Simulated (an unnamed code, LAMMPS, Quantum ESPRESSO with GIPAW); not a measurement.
# Melt-quench, DFT and GIPAW on a model titanosilicate glass, part 2 of 3

LAMMPS, the unnamed code and Quantum ESPRESSO with GIPAW; PBE.

So far: Melt and quench; Relaxing the model.

### 2. Relaxing the model (continued)

Level of this step: DFT, PBE, plane waves, PAW, scalar-relativistic, relaxation; PAW set soft_1 (unnamed code).

Relaxation path (22 of 34):

```csv
step,energy less that of the first step (eV),largest force component (eV/Å),pressure (GPa),volume (Å³)
1,0.0000,4.4124,4.60,685.11
3,-3.6705,0.9567,0.93,689.31
4,-4.1388,0.6447,0.34,694.10
6,-4.5912,0.5410,-0.28,707.21
7,-4.6916,0.7126,-0.21,708.14
9,-4.9558,0.4059,0.02,714.06
10,-5.0511,0.2840,0.01,718.65
12,-5.1502,0.2558,0.01,722.99
14,-5.2024,0.3197,-0.19,723.68
15,-5.2395,0.1735,0.21,720.76
17,-5.2741,0.1238,-0.08,719.73
18,-5.3097,0.1538,-0.09,717.15
20,-5.4030,0.5002,-0.17,712.01
21,-5.3755,0.5360,0.09,714.42
23,-5.3546,0.3060,-0.01,714.03
25,-5.4428,0.0756,0.08,714.23
26,-5.4374,0.0946,0.00,712.92
28*,-5.6353,0.0353,0.38,714.43
29,-5.6491,0.1336,0.18,719.20
31,-5.6491,0.0825,-0.04,725.40
32,-5.6451,0.1794,0.06,724.95
34*,-5.6760,0.0283,0.01,725.20
```

Relaxation steps marked * repeat the geometry before them on a plane-wave basis chosen anew for their cell, so energy and pressure can jump there. Other such steps can lie between the rows shown. Relaxation steps 21, 23, 26, 32 were tried and not accepted.

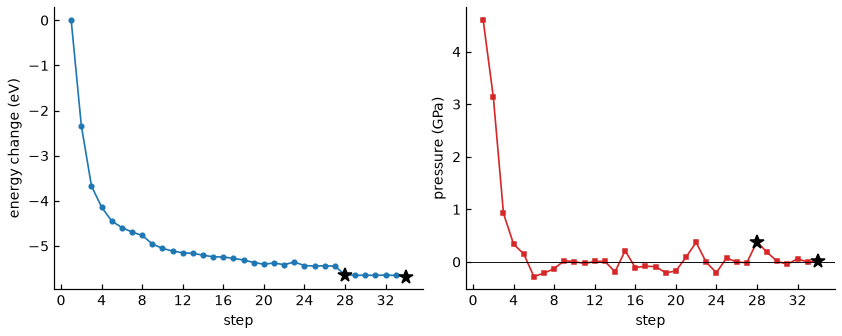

Energy and pressure along the relaxation. Stars mark steps on a basis chosen anew.

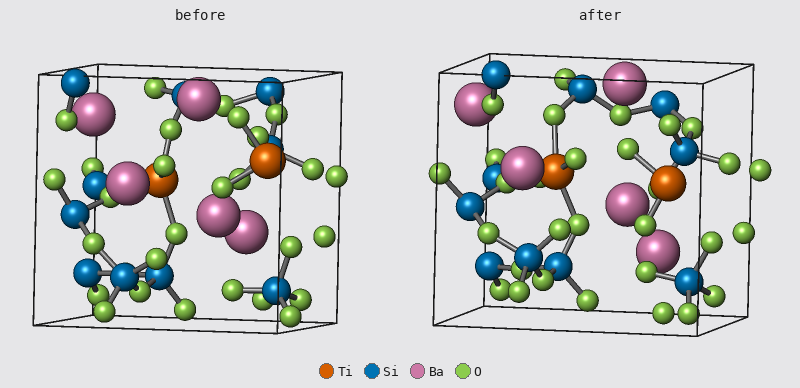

Before and after, at one scale. Bonds to atoms that aren't drawn are left out.

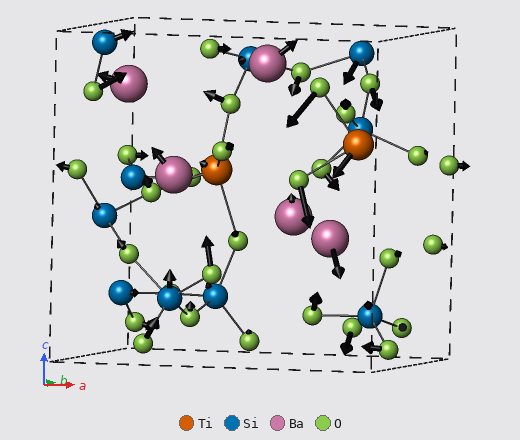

Displacements in the relaxation, scaled, measured against the changing cell; the longest in the cell stands for 1.56 Å. Bonds to atoms that aren't drawn are left out. Some periodic images of atoms are drawn too.

```csv
cell as run,before,after,change
a (Å),8.816,9.602,+8.9 %
b (Å),8.816,8.556,-2.9 %
c (Å),8.816,8.866,+0.6 %
α (°),90.00,85.86,-4.6 %
β (°),90.00,90.79,+0.9 %
γ (°),90.00,93.33,+3.7 %
volume (Å³/atom),14.89,15.77,+5.9 %
```

The atoms that moved most (Å, as changes of fractional coordinates times the final cell):

```csv
atom,dx,dy,dz,length
O26,-1.000,0.325,-1.157,1.563
O41,0.491,-0.592,-1.290,1.501
Ba17,0.444,-0.745,-0.887,1.241
O40,0.749,0.559,0.479,1.050
Ti1,-0.479,-0.495,-0.780,1.040
O18,-0.198,0.118,0.982,1.009
O22,-0.331,0.564,-0.738,0.986
O31,0.108,0.603,-0.722,0.947
```

### 3. Electric field gradients

Nuclei with spin above ½ feel the field gradient, which sets the width and offset of their lines. It is a ground-state property, so one SCF run gives it.

This step: DFT, PBE, plane waves, PAW, scalar-relativistic, field gradients; PAW set soft_1, on the relaxed atoms.

The input, input.yaml:

```yaml
crystal:
  lattice:
    - [9.59829638, -0.2619309, -0.05903253]
    - [-0.2619309, 8.54601211, 0.31391068]
    - [-0.05903253, 0.31391068, 8.86013191]
  atoms:
    - { symbol: Ti, position: [0.86468969, 0.06300286, 0.59479385] }
    - { symbol: Ti, position: [0.34297557, 0.57235579, 0.5800605] }
[... 38 atom lines left out ...]
    - { symbol: O, position: [0.78349045, 0.05267899, 0.42583679] }
    - { symbol: O, position: [0.70954228, 0.49222128, 0.20480021] }
    - { symbol: O, position: [0.71510523, 0.67467825, 0.52085946] }
    - { symbol: O, position: [0.77893244, 0.52005631, 0.78733772] }
    - { symbol: O, position: [0.07599989, 0.92868928, 0.07386006] }
    - { symbol: O, position: [0.33376475, 0.40929875, 0.16343038] }
  symmetry: { detect: false }
kpoints:
  mp_grid: { grid: [2, 2, 2] }
scf:
  occupations: { method: fixed }
hamiltonian:
  xc: pbe
  pseudopotentials: { kind: paw, frozen_core: stored, paw: { folder: soft_1 } }
output:
  forces: true
  stress: true
  efg: { quadrupole_moments_barn: { Ti: 0.302, Ba: 0.236, O: -0.02558 } }
  write_density: true
  write_potential: true
  elf: true
  volumetric_format: npy
```

Started as:

```console
$ dft run input.yaml --threads 4 --pin off --max-ram 14336MiB --backend cpu --events-out ev --progress --plain --runs-dir out
```

Numbers of over 12 decimals in the logs are rounded to 6 here.

The program printed:

```text
[... set-up, SCF cycles and energies left out ...]
--- PAW observables at the nuclei: V_zz in 10²¹ V/m², potentials from the cell's mean, atoms counted from 1 ---
  atom   1  Ti V_zz =    -5.350089   η = 0.7395   by run symmetry: not_imposed   C_q = -39.0681 MHz
            electrostatic potential = -2524.086363 V   contact ρ = none
  atom   2  Ti V_zz =   -11.507957   η = 0.6042   by run symmetry: not_imposed   C_q = -84.0349 MHz
            electrostatic potential = -2523.544058 V   contact ρ = none
  atom   3  Si V_zz =    -3.977666   η = 0.7277   by run symmetry: not_imposed
            electrostatic potential = -1356.796545 V   contact ρ = none
  atom   4  Si V_zz =    -2.344941   η = 0.3641   by run symmetry: not_imposed
            electrostatic potential = -1355.992016 V   contact ρ = none
  atom   5  Si V_zz =    -3.394344   η = 0.4133   by run symmetry: not_imposed
            electrostatic potential = -1356.470228 V   contact ρ = none
  atom   6  Si V_zz =    -2.409077   η = 0.3531   by run symmetry: not_imposed
            electrostatic potential = -1356.854547 V   contact ρ = none
  atom   7  Si V_zz =    -3.920803   η = 0.4684   by run symmetry: not_imposed
            electrostatic potential = -1356.584213 V   contact ρ = none
  atom   8  Si V_zz =    +1.190022   η = 0.5196   by run symmetry: not_imposed
            electrostatic potential = -1356.048758 V   contact ρ = none
  atom   9  Si V_zz =    -4.539707   η = 0.7666   by run symmetry: not_imposed
            electrostatic potential = -1357.351915 V   contact ρ = none
  atom  10  Si V_zz =    -2.074244   η = 0.8671   by run symmetry: not_imposed
            electrostatic potential = -1355.856248 V   contact ρ = none
  atom  11  Si V_zz =    +2.088574   η = 0.2398   by run symmetry: not_imposed
            electrostatic potential = -1356.033853 V   contact ρ = none
  atom  12  Si V_zz =    -3.638387   η = 0.9839   by run symmetry: not_imposed
            electrostatic potential = -1357.338747 V   contact ρ = none
  atom  13  Ba V_zz =    -6.375397   η = 0.7024   by run symmetry: not_imposed   C_q = -36.3809 MHz
            electrostatic potential = -9620.974822 V   contact ρ = none
  atom  14  Ba V_zz =    +8.445190   η = 0.6112   by run symmetry: not_imposed   C_q = +48.1921 MHz
            electrostatic potential = -9621.711875 V   contact ρ = none
  atom  15  Ba V_zz =   +16.502362   η = 0.3464   by run symmetry: not_imposed   C_q = +94.1700 MHz
            electrostatic potential = -9621.514202 V   contact ρ = none
  atom  16  Ba V_zz =   -17.849664   η = 0.7649   by run symmetry: not_imposed   C_q = -101.8583 MHz
            electrostatic potential = -9621.053869 V   contact ρ = none
  atom  17  Ba V_zz =   +21.716295   η = 0.9736   by run symmetry: not_imposed   C_q = +123.9231 MHz
            electrostatic potential = -9621.316617 V   contact ρ = none
  atom  18  O  V_zz =    +4.878308   η = 0.2175   by run symmetry: not_imposed   C_q = -3.0173 MHz
            electrostatic potential = -622.098343 V   contact ρ = none
  atom  19  O  V_zz =    +9.349053   η = 0.2613   by run symmetry: not_imposed   C_q = -5.7826 MHz
            electrostatic potential = -620.679302 V   contact ρ = none
  atom  20  O  V_zz =    +5.874916   η = 0.5376   by run symmetry: not_imposed   C_q = -3.6338 MHz
            electrostatic potential = -620.797119 V   contact ρ = none
  atom  21  O  V_zz =    +9.267805   η = 0.4306   by run symmetry: not_imposed   C_q = -5.7323 MHz
            electrostatic potential = -620.573186 V   contact ρ = none
  atom  22  O  V_zz =    +4.828414   η = 0.5985   by run symmetry: not_imposed   C_q = -2.9865 MHz
            electrostatic potential = -622.166352 V   contact ρ = none
  atom  23  O  V_zz =    +6.709273   η = 0.5812   by run symmetry: not_imposed   C_q = -4.1498 MHz
            electrostatic potential = -620.910890 V   contact ρ = none
  atom  24  O  V_zz =    +7.648934   η = 0.1348   by run symmetry: not_imposed   C_q = -4.7310 MHz
            electrostatic potential = -620.606114 V   contact ρ = none
  atom  25  O  V_zz =    +1.827900   η = 0.9654   by run symmetry: not_imposed   C_q = -1.1306 MHz
[...]
atom  26  O  V_zz =    -4.271940   η = 0.9765   by run symmetry: not_imposed   C_q = +2.6423 MHz
[...]
atom  27  O  V_zz =    +8.309645   η = 0.5754   by run symmetry: not_imposed   C_q = -5.1397 MHz
[...]
atom  28  O  V_zz =    +5.771826   η = 0.6400   by run symmetry: not_imposed   C_q = -3.5700 MHz
[...]
atom  29  O  V_zz =    +9.595844   η = 0.0111   by run symmetry: not_imposed   C_q = -5.9352 MHz
[...]
atom  30  O  V_zz =    -6.889754   η = 0.9896   by run symmetry: not_imposed   C_q = +4.2615 MHz
[...]
atom  31  O  V_zz =    +7.650084   η = 0.9016   by run symmetry: not_imposed   C_q = -4.7317 MHz
[...]
atom  32  O  V_zz =    +9.833051   η = 0.2255   by run symmetry: not_imposed   C_q = -6.0820 MHz
[...]
atom  33  O  V_zz =    +4.450244   η = 0.2649   by run symmetry: not_imposed   C_q = -2.7526 MHz
[...]
atom  34  O  V_zz =    +8.722665   η = 0.3828   by run symmetry: not_imposed   C_q = -5.3952 MHz
[...]
atom  35  O  V_zz =    +9.865804   η = 0.1616   by run symmetry: not_imposed   C_q = -6.1022 MHz
[...]
atom  36  O  V_zz =   +10.348720   η = 0.0784   by run symmetry: not_imposed   C_q = -6.4009 MHz
[...]
atom  37  O  V_zz =    -4.774736   η = 0.9902   by run symmetry: not_imposed   C_q = +2.9533 MHz
[...]
atom  38  O  V_zz =    +6.745155   η = 0.5535   by run symmetry: not_imposed   C_q = -4.1720 MHz
[...]
atom  39  O  V_zz =    +9.349939   η = 0.4439   by run symmetry: not_imposed   C_q = -5.7831 MHz
            electrostatic potential = -620.099727 V   contact ρ = none
  atom  40  O  V_zz =    +5.051273   η = 0.2335   by run symmetry: not_imposed   C_q = -3.1243 MHz
            electrostatic potential = -622.079171 V   contact ρ = none
  atom  41  O  V_zz =    +1.762968   η = 0.5533   by run symmetry: not_imposed   C_q = -1.0904 MHz
            electrostatic potential = -621.561655 V   contact ρ = none
  atom  42  O  V_zz =    +3.990023   η = 0.1928   by run symmetry: not_imposed   C_q = -2.4679 MHz
            electrostatic potential = -622.027825 V   contact ρ = none
  atom  43  O  V_zz =    +4.506013   η = 0.0427   by run symmetry: not_imposed   C_q = -2.7871 MHz
            electrostatic potential = -622.511779 V   contact ρ = none
  atom  44  O  V_zz =    +4.777335   η = 0.2321   by run symmetry: not_imposed   C_q = -2.9549 MHz
            electrostatic potential = -622.268755 V   contact ρ = none
  atom  45  O  V_zz =    +9.247254   η = 0.3871   by run symmetry: not_imposed   C_q = -5.7196 MHz
            electrostatic potential = -620.663178 V   contact ρ = none
  atom  46  O  V_zz =    +8.752182   η = 0.3207   by run symmetry: not_imposed   C_q = -5.4134 MHz
            electrostatic potential = -620.342963 V   contact ρ = none
--- Band table (eV; the first three rows and the last of 8) ---
[...]
```

Run time: 40 s. Hardware: 4 threads of Arm Neoverse V2, shared host; peak memory 3.2 GiB.

The largest coupling is 123.9 MHz, on Ba17 (Ba[8]).

### 4. Ground state in pw.x

The magnetic response is built on the occupied wave functions of its own program, converged tightly since errors pass straight into the currents. One k-point at (¼, ¼, ¼) stands for the zone, which converges faster than Γ at the same cost.

A patched development version of Quantum ESPRESSO. The PAW files were made with ld1.x from the pslibrary 1.0.0 recipes, with GIPAW reconstruction switched on.

The input, scf.in:

```
&control
  calculation = 'scf'
  prefix = 'x'
  outdir = './tmp/'
  pseudo_dir = './'
/
&system
  ibrav = 0
  nat = 46
  ntyp = 4
  ecutwfc = 55
  ecutrho = 580
  nbnd = 144
  nosym = .true.
/
&electrons
  conv_thr = 1.0d-09
  mixing_beta = 0.7
  electron_maxstep = 100
/
ATOMIC_SPECIES
  Ti 47.867 Ti.pbe-spn-kjpaw_psl.1.0.0-gipaw.UPF
  Si 28.085 Si.pbe-n-kjpaw_psl.1.0.0-gipaw.UPF
  Ba 137.327 Ba.pbe-spn-kjpaw_psl.1.0.0-gipaw.UPF
  O 15.999 O.pbe-n-kjpaw_psl.1.0.0-gipaw.UPF
CELL_PARAMETERS angstrom
  9.59829638 -0.26193090 -0.05903253
  -0.26193090 8.54601211 0.31391068
  -0.05903253 0.31391068 8.86013191
ATOMIC_POSITIONS crystal
  Ti 0.86468969 0.06300286 0.59479385
  Ti 0.34297557 0.57235579 0.58006050
  Si 0.67749268 0.94754055 0.83039519
  Si 0.39942160 0.76122834 0.89504825
  Si 0.30981420 0.23758081 0.26388281
  Si 0.07544435 0.80107165 0.52546355
  Si 0.20812752 0.03643494 0.99865538
  Si 0.06234809 0.76550503 0.17958128
  Si 0.80759885 0.67165408 0.67228147
  Si 0.35487113 0.59427668 0.20321313
  Si 0.06281187 0.35043259 0.44691179
  Si 0.87366561 0.47785712 0.17328177
  Ba 0.64317156 0.31780539 0.96034358
  Ba 0.65399412 0.37133358 0.47850689
  Ba 0.05995885 0.43731373 0.84456662
  Ba 0.30706341 0.08776649 0.62986870
  Ba 0.68978688 0.81513330 0.25912858
  O 0.43195876 0.20210375 0.38251000
  O 0.30105896 0.10567701 0.13876221
  O -0.03916597 0.26632593 0.58012762
  O 1.01579736 0.79911382 0.34907034
  O 0.68256588 0.98797221 0.00254847
  O 0.42349697 0.61225798 0.36980546
  O 0.93659461 0.65739928 0.10568051
  O 0.44398409 0.42013776 0.64711423
  O 0.70031270 0.11251747 0.71999378
  O 0.97943733 0.67052069 0.63150196
  O 0.24177230 0.78580531 0.53840841
  O 0.96094754 0.45042041 0.33548807
  O 0.32019417 0.62931670 0.79870741
  O 0.80244798 0.85028341 0.75051155
  O 0.15661485 0.23358455 0.35409646
  O 0.89972888 0.34698234 0.05896479
  O 0.53095736 0.84197543 0.79285279
  O 0.30533725 0.91154507 0.91806952
  O 0.20326921 0.66928076 0.18039615
  O 1.03968905 0.97035736 0.58500701
  O 0.17824744 0.45743020 0.53914823
  O 0.45178422 0.68700782 0.06535993
  O 0.17353307 0.16797695 0.86954813
  O 0.78349045 0.05267899 0.42583679
  O 0.70954228 0.49222128 0.20480021
  O 0.71510523 0.67467825 0.52085946
  O 0.77893244 0.52005631 0.78733772
  O 0.07599989 0.92868928 0.07386006
  O 0.33376475 0.40929875 0.16343038
K_POINTS crystal
  1
  0.25 0.25 0.25 1
```

Started as:

```console
$ mpirun -np 4 pw.x -in scf.in > scf.out
```

The program printed:

```text
[...]
as large as its charge; the limit is 4.5
     Functions over the limit replaced by smooth ones with the moment of the charge, as mend_augmentation asks: 4
     This moves results (see INPUT_PW). Waves and levels in the save fit builds from 8.0dev_s219 on

     bravais-lattice index     =            0
     lattice parameter (alat)  =      18.1452  a.u.
     unit-cell volume          =    4893.8764 (a.u.)^3
     number of atoms/cell      =           46
     number of atomic types    =            4
     number of electrons       =       288.00
     number of Kohn-Sham states=          144
     kinetic-energy cutoff     =      55.0000  Ry
     charge density cutoff     =     580.0000  Ry
     scf convergence threshold =      1.0E-09
     mixing beta               =       0.7000
     number of iterations used =            8  plain     mixing
     Exchange-correlation= SLA-PW-PBX-PBC
                           (   1   4   3   4   0   0   0)
[...]
Ti               12.00    47.86700     Ti( 1.00)
     Si                4.00    28.08500     Si( 1.00)
     Ba               10.00   137.32700     Ba( 1.00)
     O                 6.00    15.99900     O ( 1.00)

     No symmetry found
[...]
number of k points=     1
[...]
Dense  grid:  1154365 G-vectors     FFT dimensions: ( 144, 125, 135)

     Smooth grid:   269663 G-vectors     FFT dimensions: (  90,  80,  80)

     Initial potential from superposition of free atoms

     starting charge     287.9065, renormalised to     288.0000
     Starting wfcs are  201 randomized atomic wfcs

     Self-consistent Calculation

     iteration #  1     ecut=    55.00 Ry     beta= 0.70
     Davidson diagonalization with overlap
     ethr =  1.00E-02,  avg # of iterations =  2.0

     total energy              =   -4217.31781885 Ry
     estimated scf accuracy    <      17.53418905 Ry

     iteration #  2     ecut=    55.00 Ry     beta= 0.70
     Davidson diagonalization with overlap
     ethr =  6.09E-03,  avg # of iterations = 11.0

     total energy              =   -4222.29425929 Ry
     estimated scf accuracy    <      38.49561885 Ry

     iteration #  3     ecut=    55.00 Ry     beta= 0.70
     Davidson diagonalization with overlap
     ethr =  6.09E-03,  avg # of iterations =  9.0

     total energy              =   -4228.10656381 Ry
     estimated scf accuracy    <       4.62606386 Ry

     iteration #  4     ecut=    55.00 Ry     beta= 0.70
     Davidson diagonalization with overlap
     ethr =  1.61E-03,  avg # of iterations =  2.0

     total energy              =   -4228.08777089 Ry
     estimated scf accuracy    <       1.38142220 Ry

     iteration #  5     ecut=    55.00 Ry     beta= 0.70
     Davidson diagonalization with overlap
     ethr =  4.80E-04,  avg # of iterations = 14.0

     total energy              =   -4229.00844722 Ry
     estimated scf accuracy    <       4.49411045 Ry

     iteration #  6     ecut=    55.00 Ry     beta= 0.70
     Davidson diagonalization with overlap
     ethr =  4.80E-04,  avg # of iterations =  9.0

     total energy              =   -4229.20321502 Ry
     estimated scf accuracy    <       0.43568795 Ry

[...]
total energy              =   -4229.28597548 Ry
[...]
iteration # 43     ecut=    55.00 Ry     beta= 0.70
     Davidson diagonalization with overlap
     ethr =  7.03E-12,  avg # of iterations =  2.0

     total energy              =   -4229.28597548 Ry
     estimated scf accuracy    <       0.00000003 Ry

     iteration # 44     ecut=    55.00 Ry     beta= 0.70
     Davidson diagonalization with overlap
     ethr =  7.03E-12,  avg # of iterations =  2.0

     total energy              =   -4229.28597548 Ry
     estimated scf accuracy    <       0.00000003 Ry

     iteration # 45     ecut=    55.00 Ry     beta= 0.70
     Davidson diagonalization with overlap
     ethr =  7.03E-12,  avg # of iterations =  7.0

     End of self-consistent calculation
     [one-electron energies left out]

!    total energy              =   -4229.28597548 Ry
     total all-electron energy =    -94942.615068 Ry
     estimated scf accuracy    <          8.8E-10 Ry

     The total energy is the sum of the following terms:
     one-electron contribution =    -808.65312931 Ry
     hartree contribution      =     561.86131376 Ry
     xc contribution           =    -420.77312614 Ry
     ewald contribution        =    -922.83910383 Ry
     one-center paw contrib.   =   -2638.88192997 Ry

     convergence has been achieved in  45 iterations
[...]
JOB DONE.
```

[end of part 2 of 3]

[Banner, clock, file and message-heading lines were taken out of the pw.x and gipaw.x logs.]

[Logs are printed without paths, hosts, clocks, repeated set-up lines and the standing remarks that a program may print on its own settings, such as how far it seeks lower states.]

[Hosts, paths, dates, database ids (printed as entryN), source tags and the programs' standing remarks are cut or masked in the printed files.]

[Where a shifted k mesh is named, it is that of the shielding runs; field gradients and relaxations by the unnamed code can have run on the unshifted mesh.]

[This study's Quantum ESPRESSO runs used a patched development version (8.0dev).]
